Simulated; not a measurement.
System: the U⁶⁵⁺ ion, configuration [Ar] 3d9 (3d3/2: 4, 3d5/2: 5). Theory: Dirac Kohn-Sham, PBEsol, spin-unpolarised, spherical densities, finite nucleus (computed with the in-house radial solver).

```
Z 92
configuration [Ar] 3d9
relativity Dirac
functional pbe_sol,pbe_sol
spin unpolarised
j_filling energy
nucleus finite rms 5.8571 fm
c 137.035999084
```

Wanted: the large and small radial components of the 3d5/2 spinor.

The spinor has κ = −3: the large component has l = 2 and 0 radial nodes, the small one has l = 3. The small component carries 0.90 % of the norm; ⟨r⟩ = 0.135 bohr and the eigenvalue is −7480 eV.

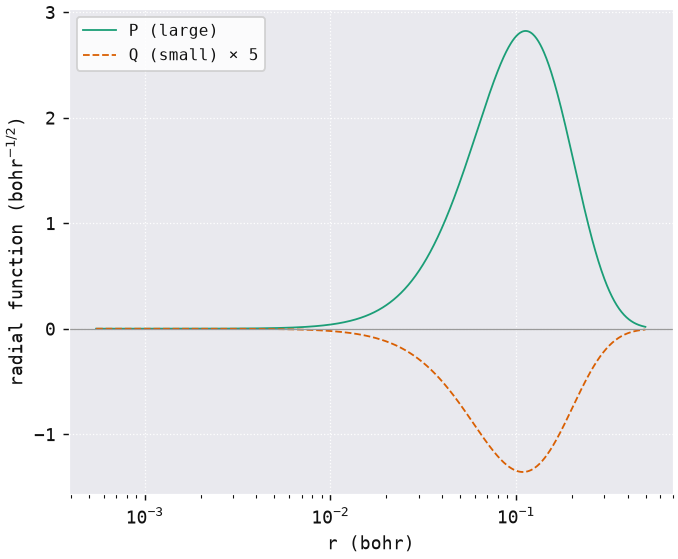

Timing: the run behind this took 0.07 s (wall time) on one thread (processor not recorded).
